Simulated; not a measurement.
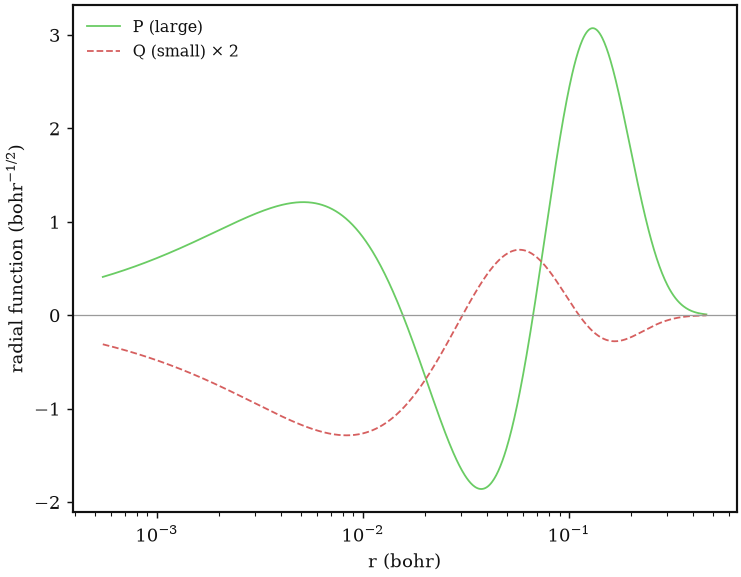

U⁸⁰⁺ (Z = 92, 12 electrons); electrons: [Ne] 3s2. The calculation used the in-house radial solver at this level: Dirac Kohn-Sham, PBE, spin-unpolarised, spherical densities, finite nucleus.

The plot shows the large and small radial components of one occupied spinor.

Which spinor (n, l, j) is it?

Answer. It is 3s1/2. The spinor has κ = −1: the large component has l = 0 and 2 radial nodes (r = 0.0156 and 0.0670 bohr), the small one has l = 1. The small component carries 1.2 % of the norm; ⟨r⟩ = 0.136 bohr and the eigenvalue is −11.95 keV. The nodes of P give n − l − 1 and its extent picks the shell; Q has as many nodes as P for κ < 0 and one more for κ > 0.

Run time: the run behind this took 0.05 s on one thread (processor not recorded).
